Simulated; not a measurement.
C₂H₃LiN (charge +1)

Input

```
crystal:
  periodic: [false, false, false]
  atoms:
    - {symbol: Li, position_ang: [-0.551061, -0.610758, -3.309528]}
    - {symbol: C, position_ang: [0.170824, 0.189146, 1.025281]}
    - {symbol: C, position_ang: [-0.062100, -0.068692, -0.371198]}
    - {symbol: N, position_ang: [-0.247674, -0.273719, -1.484679]}
    - {symbol: H, position_ang: [-0.136153, 1.209326, 1.264731]}
    - {symbol: H, position_ang: [-0.407080, -0.514191, 1.628335]}
    - {symbol: H, position_ang: [1.233244, 0.068889, 1.246959]}
basis:
  gaussian: {orbitals: "def2-TZVPPD.json"}
total_charge: 1
hamiltonian: {xc: pbe0, dispersion: d4}
output: {orbitals: {seedname: orbitals}}
```

Run with:

```sh
dft run in.yaml --threads 2 --pin off --events-out ev --progress --plain --max-ram 5222MiB
```

Geometry: PBE0-D4/def2-TZVP.

Theory: RKS PBE0-D4/def2-TZVPPD.

Q: Predict the electron density and electron localisation function between the atoms.

A: C–N (1.15 Å): ρ at the midpoint is about 3.7 e/Å³; the ELF peaks at about 0.85 between the atoms: a multiple bond.
C–C (1.44 Å): the density is about 1.9 e/Å³ at the midpoint; the ELF peaks at about 0.95 between the atoms, as expected for a covalent bond.
Li–N (1.88 Å): ρ is about 0.5 e/Å³ halfway; the ELF peaks at about 0.95 in the valence shell of N, 0.7 Å from its nucleus, and falls to about 0.10 next to Li (a largely ionic contact).
C–H (1.09 Å): ρ at the midpoint is about 2.1 e/Å³; the ELF climbs to about 1 towards the hydrogen, as it does in any bond to H; an ordinary covalent bond to hydrogen.

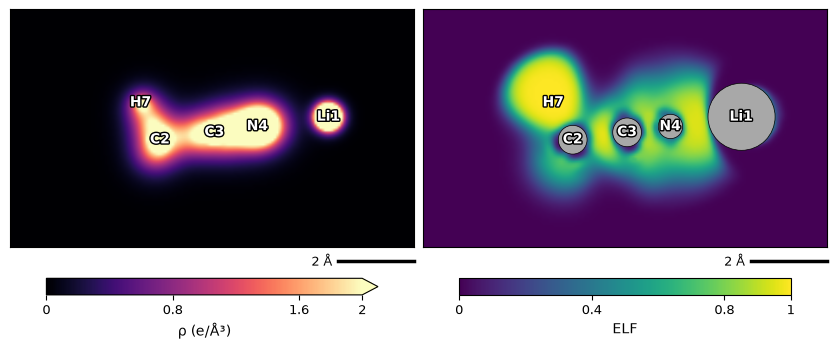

Computed electron density and electron localisation function on the plane of atoms C3, C2 and H7, in this order. Grey discs cover the atomic cores in the ELF map. 

The PBE0-D4/def2-TZVPPD run behind this (7 atoms in its input) needed 2.1 s (wall time) on 2 threads of Arm Neoverse V2. The host was shared, so the time is rough. The program was a development build.
